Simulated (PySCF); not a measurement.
# C₇H₉P: runs on many settings

Which settings matter for C₇H₉P (`CC#CP1C=CCC1`)?

Computed with PySCF 2.14.0, with density-fitted response routines of our own, on a single molecule, in the gas phase or a continuum. Atoms are numbered from 0 throughout.

### 1 The starting structure

17 atoms, charge 0, multiplicity 1; geometry from: GFN2-xTB.

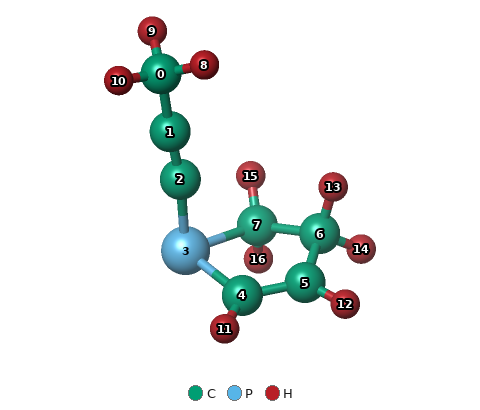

As it starts; carbon teal, phosphorus blue, hydrogen red, atoms numbered; sticks join atoms by distance.

### 2 Shielding tensors: PBE0/pcSseg-1

The job: settings as JSON, then the geometry in Å.

```
{"job": {"kind": "nmr", "xc": "PBE0", "basis": "pcSseg-1"}, "charge": 0, "multiplicity": 1}
C      3.355186     0.036411    -0.552639
C      2.144097     0.010836     0.237229
C      1.105977    -0.004536     0.849396
P     -0.307546    -0.037398     1.916453
C     -1.162859    -1.418858     1.068505
C     -1.927995    -1.036057     0.057193
C     -1.958846     0.428621    -0.249631
C     -1.391512     1.161784     0.968841
H      3.156639    -0.324299    -1.562371
H      3.740865     1.054481    -0.609191
H      4.110534    -0.599763    -0.091262
H     -1.029108    -2.439774     1.388242
H     -2.497308    -1.715107    -0.561360
H     -1.338625     0.611798    -1.133476
H     -2.971402     0.765620    -0.483056
H     -0.833266     2.060239     0.703311
H     -2.201829     1.458030     1.641752
```

Level: GIAO PBE0/pcSseg-1 NMR shielding, non-relativistic, gas phase.

Launch:

```bash
OMP_NUM_THREADS=1 python probes_run.py task.json out
```

The driver reads the jobs from task.json and runs them one after another.

What it wrote:

```text
coarse grid: 14808 points
cycle   1  E = -612.8173592601  dE =  1.111e+00  |g| = 4.631e-01  |ddm| = 4.200e+00
cycle   2  E = -612.8047790710  dE =  1.258e-02  |g| = 5.132e-01  |ddm| = 1.223e+00
cycle   3  E = -612.8713799218  dE = -6.660e-02  |g| = 1.187e-01  |ddm| = 7.014e-01
cycle   4  E = -612.8739874637  dE = -2.608e-03  |g| = 5.886e-02  |ddm| = 1.515e-01
cycle   5  E = -612.8748449681  dE = -8.575e-04  |g| = 1.101e-02  |ddm| = 6.172e-02
cycle   6  E = -612.8748748062  dE = -2.984e-05  |g| = 3.283e-03  |ddm| = 1.782e-02
cycle   7  E = -612.8748776415  dE = -2.835e-06  |g| = 8.976e-04  |ddm| = 5.532e-03
final grid: 138736 points
cycle   8  E = -612.9255882999  dE = -3.467e-05  |g| = 7.950e-03  |ddm| = 4.317e-02
cycle   9  E = -612.9255818058  dE =  6.494e-06  |g| = 9.465e-03  |ddm| = 1.920e-02
cycle  10  E = -612.9256049586  dE = -2.315e-05  |g| = 7.960e-04  |ddm| = 1.117e-02
cycle  11  E = -612.9256050945  dE = -1.359e-07  |g| = 3.756e-04  |ddm| = 1.312e-03
cycle  12  E = -612.9256051231  dE = -2.852e-08  |g| = 1.603e-04  |ddm| = 4.420e-04
cycle  13  E = -612.9256051293  dE = -6.231e-09  |g| = 3.303e-05  |ddm| = 1.775e-04
cycle  14  E = -612.9256051296  dE = -3.078e-10  |g| = 7.571e-06  |ddm| = 6.098e-05
converged SCF energy = -612.9256051296

GIAO shielding tensors (ppm)
atom      isotropic    diamagn.    paramagn.     s11        s22        s33       span
  0 C      180.723     254.180     -73.457    172.746    172.856    196.568     23.822
  1 C       77.862     273.963    -196.101    -10.620      4.551    239.656    250.276
  2 C      102.911     269.592    -166.681      9.759     18.189    280.786    271.027
  3 P      374.463     964.827    -590.364    307.776    404.281    411.333    103.556
  4 C       50.521     260.243    -209.722    -55.804     63.605    143.762    199.566
  5 C       34.960     254.522    -219.562    -73.198     39.947    138.130    211.328
  6 C      148.235     247.060     -98.825    121.483    152.125    171.098     49.615
  7 C      154.721     250.603     -95.882    133.927    159.702    170.534     36.606
  8 H       29.670      32.502      -2.832     24.278     28.431     36.300     12.022
  9 H       29.664      28.830       0.835     24.617     27.973     36.403     11.786
 10 H       29.641      26.721       2.921     24.497     27.864     36.564     12.068
 11 H       25.412      31.313      -5.901     24.023     25.539     26.675      2.653
 12 H       25.030      30.742      -5.713     23.538     24.705     26.846      3.307
 13 H       28.636      31.558      -2.921     25.022     26.599     34.289      9.267
 14 H       29.052      29.177      -0.125     24.002     27.165     35.990     11.988
 15 H       29.641      30.787      -1.145     26.168     27.445     35.311      9.143
 16 H       29.898      29.845       0.053     23.945     28.242     37.508     13.563
```

Run time: 26 s. Hardware: 1 thread of Arm Neoverse V1, shared host; peak memory 1 GiB.

The references, computed at this level on geometries of the same kind, shield at (ppm): ¹H TMS 31.72, ¹³C TMS 186.9, ³¹P H3PO4 318.4. Their shielding less the atom's gives the shift. The references are single molecules in the gas phase, so shifts against H2O, NH3, PH3, H3PO4 or CFCl3 are not on the usual liquid scales and can be off by tens of ppm. Atoms listed in one row are averaged.

| atoms | environment | σ (ppm) | δ (ppm) | δ scaled to CDCl3 |
| --- | --- | --- | --- | --- |
| C5 | alkene CH | 35.0 | 152.0 | 146.4 |
| C4 | alkene CH | 50.5 | 136.4 | 131.2 |
| C1 | alkyne carbon | 77.9 | 109.1 | 104.5 |
| C2 | alkyne carbon | 102.9 | 84.0 | 80.1 |
| C6 | allylic sp3 CH2 | 148.2 | 38.7 | 35.8 |
| C7 | sp3 CH2 bonded to P | 154.7 | 32.2 | 29.5 |
| C0 | propargylic methyl carbon | 180.7 | 6.2 | 4.1 |
| H12 | hydrogen on an alkene CH | 25.03 | 6.69 | 6.41 |
| H11 | hydrogen on an alkene CH | 25.41 | 6.30 | 6.05 |
| H13, H14 | hydrogen on an allylic sp3 CH2 | 28.84 | 2.87 | 2.81 |
| H8, H9, H10 | hydrogen on a propargylic methyl carbon | 29.66 | 2.06 | 2.05 |
| H15, H16 | hydrogen on an sp3 CH2 bonded to P | 29.77 | 1.95 | 1.94 |
| P3 | phosphorus bonded to 3 C, in a 5-membered ring | 374.5 | -56.1 | – |

The scaled column applies a straight-line fit of computed shieldings to shifts measured in CDCl3 (root-mean-square error 0.16 ppm for H, 1.9 ppm for C).

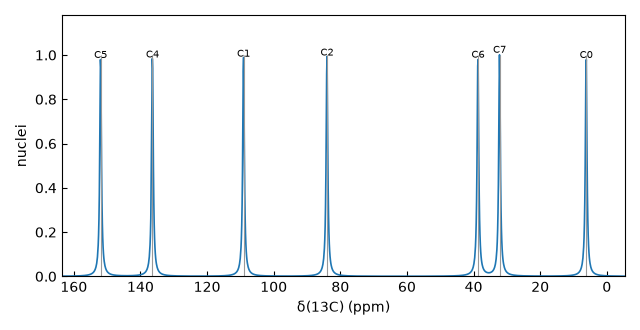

¹³C lines at the computed shifts, without couplings. Lines are broadened to a width of 0.58 ppm (Lorentzian).

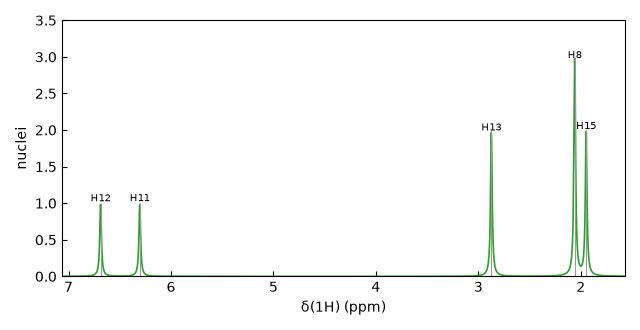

¹H lines at the computed shifts, without couplings. Lines are broadened to a width of 0.02 ppm (Lorentzian).

Charges from the same density, by scheme (e):

| atoms | Mulliken | IAO | Hirshfeld | ESP fit |
| --- | --- | --- | --- | --- |
| C0 | -0.17 | -0.44 | -0.10 | -0.53 |
| C1 | -0.36 | -0.03 | -0.04 | 0.07 |
| C2 | -0.20 | -0.33 | -0.15 | -0.12 |
| P3 | 0.51 | 0.55 | 0.16 | -0.12 |
| C4 | -0.35 | -0.36 | -0.11 | -0.08 |
| C5 | -0.09 | -0.13 | -0.04 | -0.18 |
| C6 | -0.17 | -0.27 | -0.07 | -0.01 |
| C7 | -0.41 | -0.43 | -0.11 | -0.12 |

Mulliken charges:

C0 -0.17; C1 -0.36; C2 -0.20; P3 0.51; C4 -0.35; C5 -0.09; C6 -0.17; C7 -0.41; H8 0.15; H9 0.15; H10 0.15; H11 0.12; H12 0.10; H13 0.15; H14 0.14; H15 0.16; H16 0.15

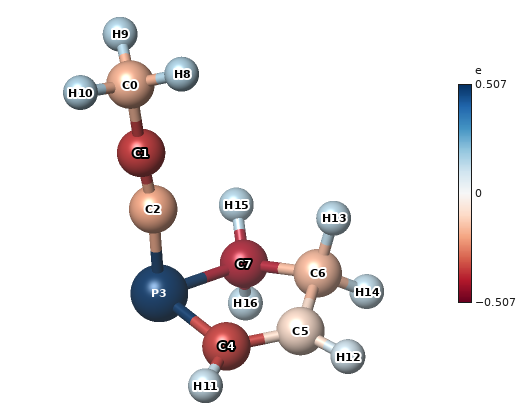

Mulliken charges, as colours on the atoms.

Mayer bond orders: C0–C1 1.20, C1–C2 2.76, C2–P3 0.83, P3–C4 0.96, C4–C5 1.86, C5–C6 1.04, C6–C7 1.00, C7–P3 0.99.

Ring of atoms P3, C4, C5, C6, C7: NICS(0) -3.2, NICS(1) -3.7, NICS(1)zz -5.1 ppm (means of both faces; NICS(1) differs between them: -4.8 and -2.5). The ring holds saturated atoms, so no π current runs round it: these values come from its σ bonds, any local π bonds and neighbouring rings, and say nothing of aromaticity.

### 3 TDDFT and polarisability: PBE0/def2-SVPD

The job, as its differences from that of step 2:

```diff
@@ -1,2 +1,2 @@
-{"job": {"kind": "nmr", "xc": "PBE0", "basis": "pcSseg-1"}, "charge": 0, "multiplicity": 1}
+{"job": {"kind": "uv", "xc": "PBE0", "basis": "def2-SVPD", "nstates": 6, "ntriplets": 2}, "charge": 0, "multiplicity": 1}
 C      3.355186     0.036411    -0.552639
```

With the program's defaults for keys left out, this is: TDDFT PBE0/def2-SVPD, vertical, gas phase, core orbitals frozen in the response.

What it wrote:

```text
coarse grid: 14808 points
cycle   1  E = -612.5513788662  dE =  1.043e+00  |g| = 4.403e-01  |ddm| = 8.324e+00
cycle   2  E = -612.5344320665  dE =  1.695e-02  |g| = 5.077e-01  |ddm| = 2.260e+00
cycle   3  E = -612.6024950485  dE = -6.806e-02  |g| = 1.231e-01  |ddm| = 1.105e+00
cycle   4  E = -612.6054761941  dE = -2.981e-03  |g| = 5.871e-02  |ddm| = 3.164e-01
cycle   5  E = -612.6063451510  dE = -8.690e-04  |g| = 1.162e-02  |ddm| = 1.243e-01
cycle   6  E = -612.6063811257  dE = -3.597e-05  |g| = 3.063e-03  |ddm| = 4.053e-02
cycle   7  E = -612.6063836598  dE = -2.534e-06  |g| = 9.353e-04  |ddm| = 1.012e-02
final grid: 138736 points
cycle   8  E = -612.6867424730  dE = -3.708e-05  |g| = 7.849e-03  |ddm| = 1.471e-01
cycle   9  E = -612.6867351023  dE =  7.371e-06  |g| = 9.434e-03  |ddm| = 3.685e-02
cycle  10  E = -612.6867592174  dE = -2.412e-05  |g| = 8.546e-04  |ddm| = 2.085e-02
cycle  11  E = -612.6867593880  dE = -1.706e-07  |g| = 3.509e-04  |ddm| = 2.759e-03
cycle  12  E = -612.6867594126  dE = -2.457e-08  |g| = 1.595e-04  |ddm| = 8.336e-04
cycle  13  E = -612.6867594189  dE = -6.271e-09  |g| = 3.710e-05  |ddm| = 3.506e-04
cycle  14  E = -612.6867594193  dE = -4.052e-10  |g| = 1.010e-05  |ddm| = 1.145e-04
converged SCF energy = -612.6867594193

Static polarisability (au): isotropic 105.285, principal 87.709 94.916 133.229

Singlet excitations
state   eV       nm        f      main configurations
  1   4.8768    254.2   0.01378   H->L 0.93
  2   5.5963    221.5   0.03132   H->L+1 0.74, H->L+2 0.13
  3   5.7936    214.0   0.01813   H-1->L 0.34, H->L+2 0.26, H-2->L 0.16
  4   6.0307    205.6   0.05171   H-1->L 0.31, H->L+2 0.31, H->L+1 0.19
  5   6.1753    200.8   0.01533   H-2->L 0.34, H->L+3 0.27, H->L+2 0.22
  6   6.3376    195.6   0.03899   H->L+3 0.34, H-1->L+2 0.23, H-2->L 0.20

Triplet excitations (Tamm-Dancoff, eV): 4.0585 4.5319
```

It took 42 s on 1 thread of Arm Neoverse V1, shared host; peak memory 0.97 GiB.

The orbitals next to the gap, with their largest atomic shares:

| orbital | eV | atoms |
| --- | --- | --- |
| HOMO−3 | -8.64 | C2 24 %, P3 24 %, C1 16 % |
| HOMO−2 | -7.54 | C2 29 %, C1 26 %, C4 9 % |
| HOMO−1 | -7.18 | C4 22 %, C5 20 %, C2 20 % |
| HOMO | -6.43 | P3 42 %, C2 16 %, C1 15 % |
| LUMO | -0.23 | C5 25 %, C4 24 %, P3 13 % |
| LUMO+1 | 0.47 | P3 22 %, C1 12 %, C2 12 % |
| LUMO+2 | 0.62 | P3 17 %, C1 13 %, C4 11 % |

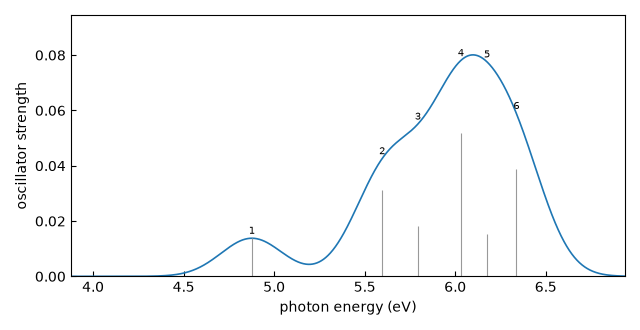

Absorption spectrum from the 6 singlet states computed; above the last one it falls off for lack of states. Lines are broadened to a width of 0.40 eV (Gaussian).

Ground-state properties from the same run:

| property | computed |
| --- | --- |
| dipole moment (D) | 1.99 |
| polarisability (Å³) | 15.60 |
| HOMO–LUMO gap (eV) | 6.20 |
| −ε(HOMO) (eV) | 6.43 |

### 4 Excited states and response: PBE0/def2-SVPD in tetrahydrofuran

The job, as its differences from that of step 3:

```diff
@@ -1,2 +1,2 @@
-{"job": {"kind": "uv", "xc": "PBE0", "basis": "def2-SVPD", "nstates": 6, "ntriplets": 2}, "charge": 0, "multiplicity": 1}
+{"job": {"kind": "uv", "xc": "PBE0", "basis": "def2-SVPD", "solvent": "tetrahydrofuran", "nstates": 6, "ntriplets": 2, "tda": true}, "charge": 0, "multiplicity": 1}
 C      3.355186     0.036411    -0.552639
```

With the program's defaults for keys left out, this is: TDA PBE0/def2-SVPD, vertical, IEF-PCM tetrahydrofuran (non-equilibrium linear response), core orbitals frozen in the response.

What it wrote:

```text
coarse grid: 14808 points
cycle   1  E = -612.5607782523  dE =  1.034e+00  |g| = 4.276e-01  |ddm| = 8.342e+00
cycle   2  E = -612.5536231115  dE =  7.155e-03  |g| = 4.586e-01  |ddm| = 2.244e+00
cycle   3  E = -612.6100727879  dE = -5.645e-02  |g| = 9.156e-02  |ddm| = 1.043e+00
cycle   4  E = -612.6115562310  dE = -1.483e-03  |g| = 5.113e-02  |ddm| = 2.696e-01
cycle   5  E = -612.6122098877  dE = -6.537e-04  |g| = 1.023e-02  |ddm| = 9.877e-02
cycle   6  E = -612.6122353445  dE = -2.546e-05  |g| = 2.925e-03  |ddm| = 3.188e-02
cycle   7  E = -612.6122378033  dE = -2.459e-06  |g| = 4.559e-04  |ddm| = 9.854e-03
final grid: 138736 points
cycle   8  E = -612.6925424287  dE = -3.775e-05  |g| = 7.775e-03  |ddm| = 1.472e-01
cycle   9  E = -612.6925368273  dE =  5.601e-06  |g| = 9.052e-03  |ddm| = 3.732e-02
cycle  10  E = -612.6925589701  dE = -2.214e-05  |g| = 7.522e-04  |ddm| = 2.028e-02
cycle  11  E = -612.6925591118  dE = -1.417e-07  |g| = 2.440e-04  |ddm| = 2.744e-03
cycle  12  E = -612.6925591224  dE = -1.065e-08  |g| = 1.390e-04  |ddm| = 6.930e-04
cycle  13  E = -612.6925591272  dE = -4.780e-09  |g| = 3.292e-05  |ddm| = 3.110e-04
cycle  14  E = -612.6925591275  dE = -2.881e-10  |g| = 1.006e-05  |ddm| = 9.894e-05
converged SCF energy = -612.6925591275

Static polarisability (au): isotropic 138.734, principal 116.027 130.187 169.987

Singlet excitations
state   eV       nm        f      main configurations
  1   4.9996    248.0   0.02096   H->L 0.92
  2   5.6895    217.9   0.04972   H->L+1 0.83
  3   5.8544    211.8   0.03118   H->L+2 0.31, H-1->L 0.30, H-2->L 0.18
  4   6.1024    203.2   0.07903   H-1->L 0.33, H->L+2 0.26, H-1->L+1 0.10
  5   6.2591    198.1   0.01824   H-2->L 0.33, H->L+2 0.24, H->L+3 0.23
  6   6.4000    193.7   0.02222   H->L+3 0.42, H-1->L+2 0.26, H-2->L+2 0.10

Triplet excitations (Tamm-Dancoff, eV): 4.0993 4.6031
```

Run time: 36 s. Hardware: 1 thread of Arm Neoverse V1, shared host; peak memory 1 GiB.

This run: HOMO -6.59 eV, LUMO -0.27 eV; lowest singlet 5.00 eV.

(Part 1 of 2 ends here.)
